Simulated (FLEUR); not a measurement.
# Anisotropy, exchange couplings and Dzyaloshinskii–Moriya interaction of 1 ML Cr on Ta(001), 1 substrate layers with FLEUR

Aim: the anisotropy, exchange couplings and Dzyaloshinskii–Moriya interaction of 1 ML Cr on Ta(001), 1 substrate layers from single passes in the potential of one collinear state.

Program: FLEUR MaX-R8.1. Level of theory: PBE; all-electron FLAPW film, Dirac cores, scalar-relativistic bands. Results are calculated unless marked as measured.

## (1) The starting structure

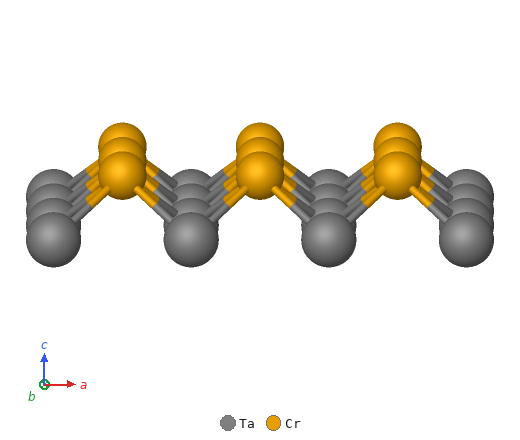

The starting structure, seen nearly edge on (tantalum grey, chromium orange). 3×3×1 cells are drawn. Some periodic images of atoms are drawn too.

The cell holds 2 atoms: 1 Ta and 1 Cr. Cell: a = 3.303 Å, b = 3.303 Å, c = 15.375 Å, α = 90.0°, β = 90.0°, γ = 90.0°. Pseudomorphic film on a typed substrate lattice, hard-sphere layer spacings, unrelaxed. Vacuum lies along c.

## (2) Reference state

The force theorems are single passes in this state's potential, so it has to be converged first.

No symmetry is used, so that later steps may turn the spins freely; k and −k are joined. FLEUR takes the sheet as a true film: the images along c are dropped, heights are typed in bohr, and the vacuum on both sides is semi-infinite. inpgen writes inp.xml from crystal.txt; cutoffs, mixing, functional, smearing and local orbitals are then set in the file. The k list scf (kpts.xml, not shown) is a Γ-centred 10×10×1 mesh; where the ranks do not divide the number of points, some are split in two of half the weight.

inp.xml reads:

```
<?xml version="1.0" encoding="UTF-8" standalone="no"?>
<fleurInput fleurInputVersion="0.39">
   <comment>
      TaCr
   </comment>
   <calculationSetup>
      <cutoffs Kmax="3.6" Gmax="10.8" GmaxXC="10.8" numbands="0"/>
      <scfLoop itmax="120" minDistance="0.00002" maxIterBroyd="15" imix="Anderson" alpha="0.03" precondParam="0.0" spinf="2.0" sdNocoIR="T"/>
      <coreElectrons ctail="F" frcor="F" kcrel="0" coretail_lmax="0"/>
      <xcFunctional name="pbe" relativisticCorrections="F"/>
      <magnetism jspins="2" l_noco="F" l_ss="F">
         <qss>0.0 0.0 0.0</qss>
         <mtNocoParams l_mperp="F" l_mtNocoPot="F" l_relaxSQA="F" mag_mixing_scheme="0" mix_RelaxWeightOffD="1.0" l_constrained="F" mix_constr="1.0"/>
         <sourceFreeMag l_sourceFree="F" l_scaleMag="F" mag_scale="1.0"/>
      </magnetism>
      <soc l_soc="F" theta="0.0" phi="0.0" spav="F"/>
      <expertModes spex="0" secvar="F"/>
      <geometryOptimization l_f="F" forcealpha="1.0" forcemix="BFGS" epsdisp="0.00001" epsforce="0.00001"/>
      <ldaU l_linMix="F" mixParam="0.05" spinf="1.0"/>
   </calculationSetup>
   <cell>
      <bzIntegration valenceElectrons="41.0" mode="hist" fermiSmearingEnergy="0.00110248">
         <kPointListSelection listName="scf"/>
         <xi:include xmlns:xi="http://www.w3.org/2001/XInclude" href="kpts.xml"> </xi:include>
      </bzIntegration>
      <xi:include xmlns:xi="http://www.w3.org/2001/XInclude" href="sym.xml"> </xi:include>
      <filmLattice scale="1.0" dVac="8.26" dTilda="10.76">
         <bravaisMatrixFilm>
            <row-1>    6.2409339100589758     0.0000000000000000</row-1>
            <row-2>    0.0000000000000000     6.2409339100589758</row-2>
         </bravaisMatrixFilm>
         <vacuumEnergyParameters vacuum="1" spinUp="-.25" spinDown="-.25"/>
         <vacuumEnergyParameters vacuum="2" spinUp="-.25" spinDown="-.25"/>
      </filmLattice>
   </cell>
   <atomSpecies>
      <species name="Tantalum (Ta)" element="Ta" atomicNumber="73">
         <mtSphere radius="2.43" gridPoints="803" logIncrement="0.017"/>
         <atomicCutoffs lmax="10" lnonsphr="8"/>
         <electronConfig flipSpins="F">
            <coreConfig>(1s1/2) (2s1/2) (2p1/2) (2p3/2) (3s1/2) (3p1/2) (3p3/2) (4s1/2) (3d3/2) (3d5/2) (4p1/2) (4p3/2) (4d3/2) (4d5/2)</coreConfig>
            <valenceConfig>(5s1/2) (5p1/2) (5p3/2) (6s1/2) (4f5/2) (4f7/2) (5d3/2) (5d5/2)</valenceConfig>
            <stateOccupation state="(5d3/2)" spinUp="0.600000" spinDown="0.600000"/>
            <stateOccupation state="(5d5/2)" spinUp="0.900000" spinDown="0.900000"/>
         </electronConfig>
         <energyParameters s="6" p="6" d="5" f="5"/>
         <lo type="SCLO" l="0" n="5" eDeriv="0"/>
         <lo type="SCLO" l="1" n="5" eDeriv="0"/>
         <lo type="SCLO" l="3" n="4" eDeriv="0"/>
      </species>
      <species name="Chromium (2.500" element="Cr" atomicNumber="24">
         <mtSphere radius="2.43" gridPoints="803" logIncrement="0.015"/>
         <atomicCutoffs lmax="10" lnonsphr="8"/>
         <electronConfig flipSpins="F">
            <coreConfig>(1s1/2) (2s1/2) (2p1/2) (2p3/2)</coreConfig>
            <valenceConfig>(3s1/2) (3p1/2) (3p3/2) (4s1/2) (3d3/2) (3d5/2)</valenceConfig>
            <stateOccupation state="(4s1/2)" spinUp="0.5" spinDown="0.5"/>
            <stateOccupation state="(3d3/2)" spinUp="1.0" spinDown="1.0"/>
            <stateOccupation state="(3d5/2)" spinUp="2.75" spinDown="0.25"/>
         </electronConfig>
         <energyParameters s="4" p="4" d="3" f="4"/>
         <lo type="SCLO" l="0" n="3" eDeriv="0"/>
         <lo type="SCLO" l="1" n="3" eDeriv="0"/>
      </species>
   </atomSpecies>
   <atomGroups>
      <atomGroup species="Tantalum (Ta)">
         <filmPos label="                   1">.0000000000 .0000000000 -1.2992990637</filmPos>
         <force calculate="T" relaxXYZ="TTT"/>
         <nocoParams  alpha="0.0" beta="0.0"/>
      </atomGroup>
      <atomGroup species="Chromium (2.500">
         <filmPos label="                   2">1.000/2.000 1.000/2.000 1.2992990637</filmPos>
         <force calculate="T" relaxXYZ="TTT"/>
         <nocoParams  alpha="0.0" beta="0.0"/>
      </atomGroup>
   </atomGroups>
   <output dos="F" band="F" slice="F">
      <bandDOS minEnergy="-.5*Htr" maxEnergy="0.5*Htr" sigma="0.015" storeEVData="T"/>
      <plotting iplot="0" polar="F">
         <plot TwoD="T" vec1="  1.0  0.0  0.0" vec2="  0.0  1.0  0.0" vec3="  0.0  0.0  1.0" zero="  0.0  0.0 -0.5" file="plot"/>
      </plotting>
      <moessbauerParams electricFieldGradient="F" isomerShift="F" coreHyperfine="F" valenceHyperfine="F"/>
   </output>
</fleurInput>
```

crystal.txt reads:

```
TaCr
&input film=T cartesian=F /
3.30256000000  0.00000000000  0.00000000000
0.00000000000  3.30256000000  0.00000000000
0.00000000000  0.00000000000  1.00000000000
1.8897261246
1.0 1.0 1.0

2
73 0.00000000000  0.00000000000  -1.29929906369
24 0.50000000000  0.50000000000  1.29929906369 : 2.500

&kpt div1=10 div2=10 div3=1 gamma=T /
```

On the command line:

```sh
$ OMP_NUM_THREADS=1 inpgen -f crystal.txt -nosym -noco > inpgen.log  # inp.xml is then edited as shown
$ OMP_NUM_THREADS=1 mpirun -n 4 fleur_MPI > fleur.log
```

The log of the run:

```text
Welcome to FLEUR        (www.flapw.de)
      MaX-Release 8.1          (www.max-centre.eu)

 ========== k-point set info ==========
 Selected k-point list: scf
 k-point list type: mesh
 0 x 0 x 0
 Number of k points: 52

 ------------Calculation Setup---------------------------
 Number of MPI-tasks      :            4
 Number of PE/node        :            4
 Number of OMP-threads    :            1
 k-points in parallel     :            4
 pe's per k-point         :            1
 No of k-point loops      :           13
 Eigenvalue solver        :       lapack
 Number of basis functions:          386
 Approximate size of matrices (H+S) per k-point:         0.004 GB
 --------------------------------------------------------
 Iteration:     1   Distance:      42.85409077 me/bohr^3
 Iteration:     2   Distance:      19.82488907 me/bohr^3
 Iteration:     3   Distance:      13.40773640 me/bohr^3
 Iteration:     4   Distance:       9.93294462 me/bohr^3
 Iteration:     5   Distance:       6.44611731 me/bohr^3
 Iteration:     6   Distance:       6.43592081 me/bohr^3
 Iteration:     7   Distance:       4.79992538 me/bohr^3
 Iteration:     8   Distance:       3.54723409 me/bohr^3
 Iteration:     9   Distance:       3.30988040 me/bohr^3
 Iteration:    10   Distance:       3.54287114 me/bohr^3
[... 28 iterations left out ...]
 Iteration:    39   Distance:       0.00094082 me/bohr^3
 Iteration:    40   Distance:       0.00094942 me/bohr^3
 Iteration:    41   Distance:       0.00027266 me/bohr^3
 Iteration:    42   Distance:       0.00030383 me/bohr^3
 Iteration:    43   Distance:       0.00006261 me/bohr^3
 Iteration:    44   Distance:       0.00005310 me/bohr^3
 Iteration:    45   Distance:       0.00004980 me/bohr^3
 Iteration:    46   Distance:       0.00003881 me/bohr^3
 Iteration:    47   Distance:       0.00002134 me/bohr^3
 Iteration:    48   Distance:       0.00001860 me/bohr^3

 ********************************************************************
 Run finished successfully
 Stop message:
   all done
 ********************************************************************

--- out.xml (last complete iteration) ---
<iteration numberForCurrentRun="   48" overallNumber="   48">
         [... left out ...]
         <bandgap value="0.0140009377" units="eV"/>
         <sumValenceSingleParticleEnergies value="-43.8369241031" units="Htr"/>
         <FermiEnergy value="-0.1362737744" units="Htr"/>
         <valenceDensity>
            <mtCharges spin="1">
               <mtCharge atomType="1" total="11.7601317" s="1.1424205" p="2.9961008" d="0.6218114" f="6.9977773"/>
               <mtCharge atomType="2" total="7.6390849" s="1.1932260" p="3.1002846" d="3.3400600" f="0.0043177"/>
            </mtCharges>
            <mtCharges spin="2">
               <mtCharge atomType="1" total="12.6441530" s="1.1789591" p="3.0084604" d="1.4625457" f="6.9934406"/>
               <mtCharge atomType="2" total="5.0455505" s="1.1681624" p="3.1051184" d="0.7616882" f="0.0083959"/>
            </mtCharges>
            <spinDependentCharge spin="1" total="21.1607740" interstitial="1.6426682" mtSpheres="19.3992166" vacuum1="0.0775875" vacuum2="0.0413016"/>
            <spinDependentCharge spin="2" total="19.8392262" interstitial="1.9468361" mtSpheres="17.6897035" vacuum1="0.0301350" vacuum2="0.1725516"/>
            <totalCharge value="41.0000001853"/>
         </valenceDensity>
         [... left out ...]
         <allElectronCharges>
            <spinDependentCharge spin="1" total="49.1607740" interstitial="1.6426698" mtSpheres="47.3992150" vacuum1="0.0775875" vacuum2="0.0413016"/>
            <spinDependentCharge spin="2" total="47.8392262" interstitial="1.9468377" mtSpheres="45.6897019" vacuum1="0.0301350" vacuum2="0.1725516"/>
            <totalCharge value="97.0000001849"/>
         </allElectronCharges>
         <magneticMomentsInMTSpheres units="muBohr">
            <globalMagMoment atomType="1" vec="0.00000   0.00000  -0.88402"/>
            <localMagMoment atomType="1" vec="0.00000   0.00000  -0.88402"/>
            <globalMagMoment atomType="2" vec="0.00000   0.00000   2.59353"/>
            <localMagMoment atomType="2" vec="0.00000   0.00000   2.59353"/>
         </magneticMomentsInMTSpheres>
         <moessbauerParams unitsHFF="kG" unitsIS="e/bohr^3" unitsEFG="Htr/bohr^2">
         </moessbauerParams>
         <totalEnergy value="   -16676.8579634106" units="Htr">
            <sumOfEigenvalues value="   -10220.4784151709">
               <coreElectrons value="-10176.6414910678"/>
               <valenceElectrons value="-43.8369241031"/>
            </sumOfEigenvalues>
            <densityCoulombPotentialIntegral value="-28348.2823660390"/>
            <densityEffectivePotentialIntegral value="-28826.9035135948"/>
            <chargeDenXCDenIntegral value="-366.2773660861"/>
            <FockExchangeEnergyValence value="0.0000000000"/>
            <FockExchangeEnergyCore value="0.0000000000"/>
            <atomTypeDependentContributions atomType="1">
               <electronNucleiInteractionDifferentMTs value="19459.8039574922"/>
               <MadelungTerm value="-29.0488508324"/>
            </atomTypeDependentContributions>
            <atomTypeDependentContributions atomType="2">
               <electronNucleiInteractionDifferentMTs value="1249.4560329566"/>
               <MadelungTerm value="-4.5556714476"/>
            </atomTypeDependentContributions>
            <tkbTimesEntropy value="0.0003907100"/>
            <freeEnergy value="-16676.8583541206"/>
            <extrapolationTo0K value="-16676.8581587656"/>
         </totalEnergy>
         <densityConvergence units="me/bohr^3">
            <chargeDensity spin="1" distance="0.0000120587"/>
            <chargeDensity spin="2" distance="0.0000089243"/>
            <overallChargeDensity distance="0.0000102027"/>
            <spinDensity distance="0.0000186015"/>
         </densityConvergence>
      </iteration>
```

It took 3.7 min on 4 MPI ranks of Arm Neoverse V1, shared host; peak memory 0.93 GiB.

Spin moment in the muffin-tin sphere by atom:

```csv
atom,spin moment in the muffin-tin sphere (μB)
Ta1,-0.88
Cr2,2.59
```

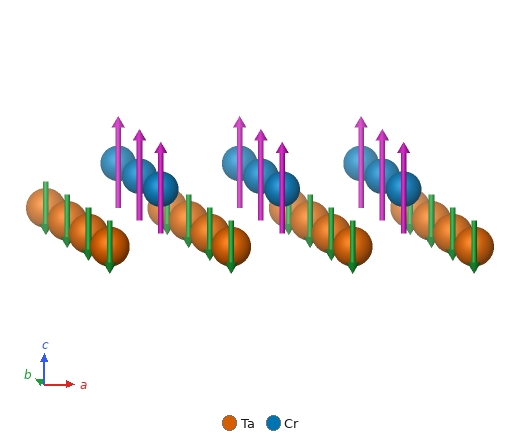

Spin moment in the muffin-tin sphere as arrows, the longest 2.59 μB. Up and down stand for the sign. Arrows give size and sign along the axis of quantisation, drawn up and down the page. Each arrow also spans its atom, so small moments look longer than they are. The two directions have two colours. 3×3×1 cells are drawn. Some periodic images of atoms are drawn too.

Numbers from this step:

| Item | Value |
| --- | --- |
| free energy | -453800.4340 eV |
| program's band gap on this mesh (in a metal only a level spacing) | 0.01400 eV |
| magnetization | 1.321 μB |
| final state | ferromagnetic, with opposed induced moments |

After 48 cycles the largest moment stands at 2.59 μB.

## (3) Energy against the direction of the moments, rung 1

Anisotropy is a small difference, so it is taken from sums over occupied states at a frozen potential, where most errors cancel.

One pass with spin–orbit coupling for each direction, from the saved density. The k list mae (kpts.xml, not shown) is a Γ-centred 14×14×1 mesh.

Edit inp.xml of step 2 so:

```diff
@@ -6,4 +6,4 @@
    <calculationSetup>
-      <cutoffs Kmax="3.6" Gmax="10.8" GmaxXC="10.8" numbands="0"/>
-      <scfLoop itmax="120" minDistance="0.00002" maxIterBroyd="15" imix="Anderson" alpha="0.03" precondParam="0.0" spinf="2.0" sdNocoIR="T"/>
+      <cutoffs Kmax="3.6" Gmax="10.8" GmaxXC="10.8" numbands="57"/>
+      <scfLoop itmax="1" minDistance="0.00002" maxIterBroyd="15" imix="Anderson" alpha="0.03" precondParam="0.0" spinf="2.0" sdNocoIR="T"/>
       <coreElectrons ctail="F" frcor="F" kcrel="0" coretail_lmax="0"/>
@@ -15,3 +15,3 @@
       </magnetism>
-      <soc l_soc="F" theta="0.0" phi="0.0" spav="F"/>
+      <soc l_soc="T" theta="0.0" phi="0.0" spav="F"/>
       <expertModes spex="0" secvar="F"/>
@@ -22,3 +22,3 @@
       <bzIntegration valenceElectrons="41.0" mode="hist" fermiSmearingEnergy="0.00110248">
-         <kPointListSelection listName="scf"/>
+         <kPointListSelection listName="mae"/>
          <xi:include xmlns:xi="http://www.w3.org/2001/XInclude" href="kpts.xml"> </xi:include>
@@ -84,2 +84,5 @@
    </output>
+   <forceTheorem>
+      <MAE theta="0.0 1.5707963 1.5707963" phi="0.0 0.0 1.5707963"/>
+   </forceTheorem>
 </fleurInput>
```

On the command line:

```sh
$ OMP_NUM_THREADS=1 mpirun -n 4 fleur_MPI -warn_only > fleur.log
```

The log of the run:

```text
[banner, memory and clock lines left out]
Welcome to FLEUR        (www.flapw.de)
      MaX-Release 8.1          (www.max-centre.eu)
 numbands is too small. Setting parameter to default value.
 changed numbands (input%neig) to           64
 numbands is too small. Setting parameter to default value.
 changed numbands (input%neig) to           64
 numbands is too small. Setting parameter to default value.
 changed numbands (input%neig) to           64
 numbands is too small. Setting parameter to default value.
 changed numbands (input%neig) to           64

 ========== k-point set info ==========
 Selected k-point list: mae
 k-point list type: mesh
 0 x 0 x 0
 Number of k points: 196

 [... set-up left out ...]
 ********************************************************************
 Run finished successfully
 Stop message:
   Forcetheorem MAE
 ********************************************************************

--- out.xml (force theorem) ---
<Forcetheorem_MAE Angles="3" units="Htr">
            <Angle theta="0.0000000" phi="0.0000000" ev-sum="-43.857880770"/>
            <Angle theta="1.5707963" phi="0.0000000" ev-sum="-43.857980642"/>
            <Angle theta="1.5707963" phi="1.5707963" ev-sum="-43.857980642"/>
         </Forcetheorem_MAE>
```

Run time: 37 s. Hardware: 4 MPI ranks; peak memory 0.73 GiB; 2.4 min of CPU time.

Anisotropy energies, by row:

```csv
axis,x,y,z,band energy less the first axis' (meV a cell)
z,0,0,1,0
x,1,0,0,-2.718
y,0,1,0,-2.718
```

Shape anisotropy is not in these numbers.

## (4) Anisotropy by the force theorem, rung 2

A second rung shows how far the first can be trusted.

The k list mae (kpts.xml, not shown) is a Γ-centred 20×20×1 mesh.

Edit inp.xml of step 3 so:

```diff
@@ -6,3 +6,3 @@
    <calculationSetup>
-      <cutoffs Kmax="3.6" Gmax="10.8" GmaxXC="10.8" numbands="57"/>
+      <cutoffs Kmax="3.6" Gmax="10.8" GmaxXC="10.8" numbands="97"/>
       <scfLoop itmax="1" minDistance="0.00002" maxIterBroyd="15" imix="Anderson" alpha="0.03" precondParam="0.0" spinf="2.0" sdNocoIR="T"/>
```

The log of the run:

```text
[banner, memory and clock lines left out]
Welcome to FLEUR        (www.flapw.de)
      MaX-Release 8.1          (www.max-centre.eu)

 ========== k-point set info ==========
 Selected k-point list: mae
 k-point list type: mesh
 0 x 0 x 0
 Number of k points: 400

 [... set-up left out ...]
 ********************************************************************
 Run finished successfully
 Stop message:
   Forcetheorem MAE
 ********************************************************************

--- out.xml (force theorem) ---
<Forcetheorem_MAE Angles="3" units="Htr">
            <Angle theta="0.0000000" phi="0.0000000" ev-sum="-43.863854797"/>
            <Angle theta="1.5707963" phi="0.0000000" ev-sum="-43.863938175"/>
            <Angle theta="1.5707963" phi="1.5707963" ev-sum="-43.863938181"/>
         </Forcetheorem_MAE>
```

The job ended after 92 s (4 MPI ranks; peak memory 1.4 GiB; 6.1 min of CPU time).

Anisotropy energies, by row:

```csv
axis,x,y,z,band energy less the first axis' (meV a cell)
z,0,0,1,0
x,1,0,0,-2.269
y,0,1,0,-2.269
```

[end of part 1 of 4]

[Logs and program files are shortened in this print: banners, set-up blocks, solver, clock and traceback lines can be left out without a mark of their own.]

[Logs are printed without paths, hosts, clocks, repeated set-up lines and the standing remarks that a program may print on its own settings, such as how far it seeks lower states.]

[Hosts, paths, dates, database ids (printed as entryN), source tags and the programs' standing remarks are cut or masked in the printed files.]

[Where a cell is said to come from a database of computed structures, the database is the Materials Project.]
